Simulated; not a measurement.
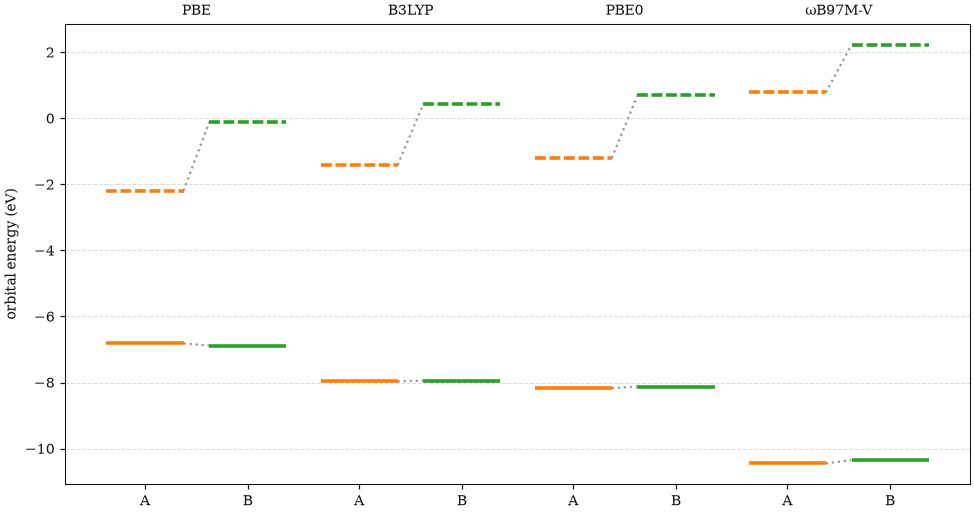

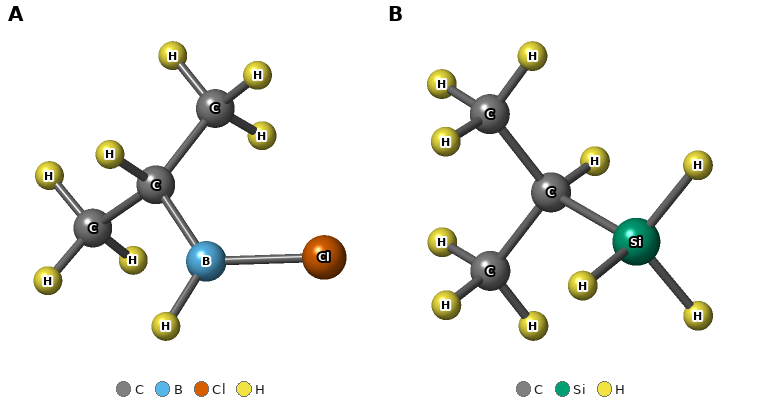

One change: A, C₃H₈BCl (SMILES CC(C)BCl), becomes B, C₃H₁₀Si (SMILES CC(C)[SiH3]). BHCl (bound through B) on C is replaced by SiH₃. HOMO (solid) and LUMO (dashed) computed in def2-TZVPP at PBE0-D4/def2-TZVP geometries, both minima by their frequencies, gas phase. Empty levels above zero depend strongly on the basis.

What does the change do to HOMO and LUMO?

PBE: the HOMO falls by 0.07 eV, the LUMO rises by 2.08 eV, and the separation goes from 4.62 to 6.77 eV. B3LYP: the HOMO rises by 0.02 eV, the LUMO rises by 1.85 eV, and the separation goes from 6.55 to 8.38 eV. PBE0: the HOMO rises by 0.05 eV, the LUMO rises by 1.90 eV, and the separation goes from 6.97 to 8.82 eV. ωB97M-V: the HOMO rises by 0.10 eV, the LUMO rises by 1.44 eV, and the separation goes from 11.23 to 12.57 eV.

Do the functionals agree on the effect?

Not on every direction; the HOMO shift lies between −0.07 and 0.10 eV and the LUMO shift between 1.44 and 2.08 eV, while the separations themselves differ by up to 6.6 eV between functionals.

Note: one conformer of each flexible molecule.
